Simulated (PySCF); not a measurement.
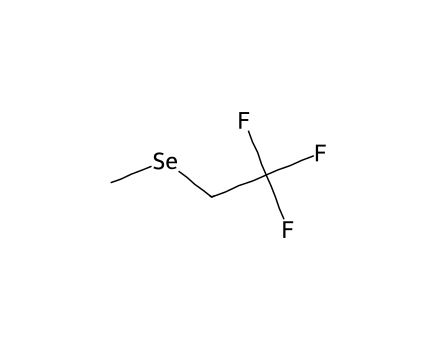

The computed structure is the end point of a GFN2-xTB optimisation. No frequency run is at hand to confirm it as a minimum. Method: PBE0/def2-SVPD, gas phase (PySCF 2.14.0). Excitations: vertical, linear response.

Question: Estimate the HOMO–LUMO gap.

Answer: 6.37 eV.

Question: What is the lowest vertical singlet excitation?

Answer: 4.80 eV.

Question: Estimate the brightest of the 8 lowest singlets.

Answer: 7.79 eV.

Question: What is the dipole moment?

Answer: 2.26 D.

The geometry is semi-empirical. Around Se such bond lengths and angles can be off by a tenth of an ångström or more and by several degrees, and values that hang on the shape move with them.

Run time: the TDDFT PBE0/def2-SVPD run behind this (12 atoms in its input) took 44 s on one thread (processor not recorded).
